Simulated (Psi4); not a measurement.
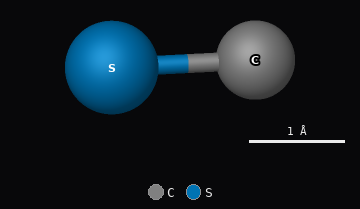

The structure as given in the input (ball-and-stick view, seen at a tilt). Bond lengths as drawn: C–S 1.53 Å.

Energy and gradient calculation of CS (charge +1)

The run: energy and gradient calculation of CS (carbon monosulfide), charge +1, multiplicity 2. Method and program: HF/3-21G, UHF (Psi4 1.11).

The run did not end well. The geometry is that of the parent species in another charge or spin state.

What the program printed
```
Psi4 1.11 release

gradient() will perform analytic gradient computation.

   => Loading Basis Set <=

    Name: 3-21G
    Role: ORBITAL
    Keyword: BASIS

         ---------------------------------------------------------
                                   SCF
                              UHF Reference
                        1 Threads,   1525 MiB Core
         ---------------------------------------------------------

  ==> Geometry <==

    Molecular point group: c1
    Full point group: C_inf_v

    Geometry (in Angstrom), charge = 1, multiplicity = 2:

       Center              X                  Y                   Z               Mass
    ------------   -----------------  -----------------  -----------------  -----------------
         C            0.000000000000     0.000000000000    -1.116054840944    12.000000000000
         S            0.000000000000     0.000000000000     0.418886159056    31.972071174400

  Running in c1 symmetry.

  Rotational constants: A = ************  B =      0.82005  C =      0.82005 [cm^-1]
  Rotational constants: A = ************  B =  24584.35004  C =  24584.35004 [MHz]
  Nuclear repulsion =   33.096394079199136

  Charge       = 1
  Multiplicity = 2
  Electrons    = 21
  Nalpha       = 11
  Nbeta        = 10

  ==> Algorithm <==

  SCF Algorithm Type is PK.
  DIIS enabled.
  MOM disabled.
  Fractional occupation disabled.
  Guess Type is SAD.
  Energy threshold   = 1.00e-09
  Density threshold  = 1.00e-06
  Integral threshold = 1.00e-12

  ==> Primary Basis <==

  Basis Set: 3-21G
    Blend: 3-21G
    Number of shells: 12
    Number of basis functions: 22
    Number of Cartesian functions: 22
    Spherical Harmonics?: true
    Max angular momentum: 1

  ==> Integral Setup <==

  Using in-core PK algorithm.
   Calculation information:
      Number of atoms:                   2
      Number of AO shells:              12
      Number of primitives:             24
      Number of atomic orbitals:        22
      Number of basis functions:        22

      Integral cutoff                 1.00e-12
      Number of threads:                 1

  Performing in-core PK
  Using 64262 doubles for integral storage.
  We computed 3000 shell quartets total.
  Whereas there are 3081 unique shell quartets.

  ==> DiskJK: Disk-Based J/K Matrices <==

    J tasked:                  Yes
    K tasked:                  Yes
    wK tasked:                  No
    Memory [MiB]:             1144
    Schwarz Cutoff:          1E-12

  Minimum eigenvalue in the overlap matrix is 2.8523703844E-02.
  Reciprocal condition number of the overlap matrix is 9.2155824270E-03.
    Using symmetric orthogonalization.

  ==> Pre-Iterations <==

  SCF Guess: Superposition of Atomic Densities via on-the-fly atomic UHF (no occupation information).

   -------------------------
    Irrep   Nso     Nmo
   -------------------------
     A         22      22
   -------------------------
    Total      22      22
   -------------------------

  ==> Iterations <==

                        Total Energy        Delta E     RMS |[F,P]|

   @UHF iter SAD:  -432.54424386199889   -4.32544e+02   0.00000e+00
   @UHF iter   1:  -432.64526604547882   -1.01022e-01   1.48101e-02 DIIS/ADIIS/SHIFT
   @UHF iter   2:  -432.70685075465576   -6.15847e-02   6.76610e-03 DIIS/ADIIS/SHIFT
   @UHF iter   3:  -432.72074524171518   -1.38945e-02   1.88150e-03 DIIS/ADIIS/SHIFT
   @UHF iter   4:  -432.72359477417712   -2.84953e-03   1.35548e-03 DIIS/ADIIS/SHIFT
   @UHF iter   5:  -432.72597596782640   -2.38119e-03   1.28498e-03 DIIS/ADIIS/SHIFT
   @UHF iter   6:  -432.72735172437109   -1.37576e-03   1.31408e-03 DIIS/ADIIS/SHIFT
   @UHF iter   7:  -432.72265844194567    4.69328e-03   1.20241e-03 DIIS/ADIIS/SHIFT
   @UHF iter   8:  -432.71265547990265    1.00030e-02   1.52704e-03 DIIS/ADIIS/SHIFT
   @UHF iter   9:  -432.71015667839396    2.49880e-03   1.53080e-03 DIIS/ADIIS/SHIFT
[... 131 lines of further cycles ...]
   @UHF iter 141:  -432.70642684505697    7.84561e-04   1.04139e-03 DIIS/ADIIS/SHIFT
   @UHF iter 142:  -432.70932633454379   -2.89949e-03   1.03613e-03 DIIS/ADIIS/SHIFT
   @UHF iter 143:  -432.71096965173103   -1.64332e-03   1.03666e-03 DIIS/ADIIS/SHIFT
   @UHF iter 144:  -432.70973321656487    1.23644e-03   9.31445e-04 DIIS/ADIIS/SHIFT
   @UHF iter 145:  -432.70804802732050    1.68519e-03   9.67822e-04 DIIS/ADIIS/SHIFT
   @UHF iter 146:  -432.71013033638906   -2.08231e-03   1.02662e-03 DIIS/ADIIS/SHIFT
   @UHF iter 147:  -432.71080403409064   -6.73698e-04   1.00346e-03 DIIS/ADIIS/SHIFT
   @UHF iter 148:  -432.71108467074367   -2.80637e-04   1.00385e-03 DIIS/ADIIS/SHIFT
   @UHF iter 149:  -432.70835880618063    2.72586e-03   9.47719e-04 DIIS/ADIIS/SHIFT
   @UHF iter 150:  -432.70720050794944    1.15830e-03   1.00408e-03 DIIS/ADIIS/SHIFT

PsiException: Could not converge SCF iterations in 150 iterations.

  Failed to converge.

psi4.driver.p4util.exceptions.SCFConvergenceError: Could not converge SCF iterations in 150 iterations.

Printing out the relevant lines from the Psithon --> Python processed input file:
    core.set_global_option("D_CONVERGENCE", 1e-06)
    core.set_global_option("SCF_TYPE", "pk")
    core.set_global_option("MAXITER", 150)
    core.set_global_option("LEVEL_SHIFT", 0.3)
    core.set_global_option("LEVEL_SHIFT_CUTOFF", 1e-09)
--> gradient('scf/3-21G')
    print_variables()

!-------------------------------------------------------!
!                                                       !
!  Could not converge SCF iterations in 150 iterations. !
!                                                       !
!-------------------------------------------------------!

    Psi4 run time: 0:00:00.67
```

This output came from the following input.

Input (input.inp)
```
memory 1600 mb

molecule {
  1 2
  C      0.000000     0.000000     0.000000
  S      0.000000     0.000000     1.534941
  units angstrom
  symmetry c1
}

set reference uhf
set puream true
set e_convergence 1e-09
set d_convergence 1e-06
set scf_type pk
set maxiter 150
set level_shift 0.3
set level_shift_cutoff 1e-09

gradient('scf/3-21G')
print_variables()
```

Command:
```bash
psi4 input.inp input.out -n 1
```

What the run reported

```json
{"quantity": "outcome", "value": "not converged"}
{"quantity": "hardware", "value": "1 thread of AMD EPYC (Zen 5), 32 GiB of memory available, shared host"}
{"quantity": "wall time", "value": "1.2 s"}
{"quantity": "peak memory", "value": "0.18 GiB"}
```

Diagnosis

The run did not converge: “Could not converge SCF iterations in 150 iterations.” Its last values are not results. Further notes kept with the run: occupations held by overlap or a lasting level shift; may not be the lowest state.
